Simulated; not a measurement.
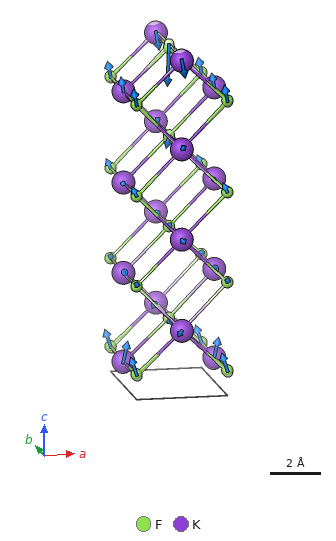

A relaxation of a slab of composition F8K8. The starting structure is drawn faded, the final one solid; blue arrows show the displacements, 10 times their true length.

The picture is a ball-and-stick view of the cell of the calculation, outlined in the plane, without the vacuum (origin shifted), seen slightly off an axis.

These are results of DFT, PBEsol, PAW, plane waves, not measurements.

Input file:
```yaml
crystal:
  lattice:
    - [2.652982, -2.652982, 0.000000]
    - [0.000000, 0.000000, 5.305964]
    - [-18.477825, -18.477825, 0.000000]
  atoms:
    - { symbol: F, position: [0.502795, 0.997093, 0.753364] }
    - { symbol: F, position: [0.497614, 0.999932, 0.462521] }
    - { symbol: F, position: [0.505852, 0.001654, 0.608801] }
    - { symbol: F, position: [0.496889, 0.998024, 0.319229] }
    - { symbol: F, position: [0.006633, 0.498088, 0.534796] }
    - { symbol: F, position: [0.008944, 0.498436, 0.250231] }
    - { symbol: F, position: [0.006837, 0.503654, 0.678944] }
    - { symbol: F, position: [0.997872, 0.494625, 0.392671] }
    - { symbol: K, position: [0.003058, 0.003365, 0.536202] }
    - { symbol: K, position: [0.995860, 0.001810, 0.247704] }
    - { symbol: K, position: [0.004666, 0.000290, 0.677790] }
    - { symbol: K, position: [0.994310, 0.993393, 0.392232] }
    - { symbol: K, position: [0.497071, 0.499085, 0.751497] }
    - { symbol: K, position: [0.496574, 0.504399, 0.464753] }
    - { symbol: K, position: [0.493985, 0.497537, 0.606960] }
    - { symbol: K, position: [0.506530, 0.497656, 0.320538] }
kpoints:
  mp_grid: { grid: [6, 4, 1] }
hamiltonian:
  xc: pbesol
scf:
  occupations: { method: fermi_dirac, width: 0.01 }
relax:
  f_tol: 0.03
  max_steps: 80
  escape_saddle: false
  adjacent_minimum: "off"
output:
  forces: true
  eigenvalues: true
  populations: true
```

Command:
```bash
dft run in.yaml --threads 2 --pin off --max-ram 19000MiB --runs-dir r --events-out ev --progress --plain --backend cuda --devices 0, --max-vram 18GiB
```

Describe the change and its energy.

Answer. The energy falls by 0.119 eV per cell of the calculation in 3 geometry steps. The largest force component goes from 0.35 to 0.012 eV/Å. F1 moves most relative to the layer's centre: 0.18 Å along the normal (−c). By element the largest moves are F 0.18 Å, K 0.10 Å. The cell stays as it was. Among the contacts that change: F1–K11 2.729 → 2.543 Å, F7–K13 2.693 → 2.553 Å, F4–K10 2.651 → 2.552 Å, F3–K11 2.599 → 2.693 Å. Among the angles between lasting bonds that change: F1–K11–F1 87.1° → 95.0°, K11–F1–K11 87.1° → 95.0°, K13–F7–K13 89.4° → 94.6°. Cost: 38 s on 1 × NVIDIA H100 80GB HBM3 with 2 threads of AMD EPYC 7R13 Processor, peak memory 1.3 GiB.
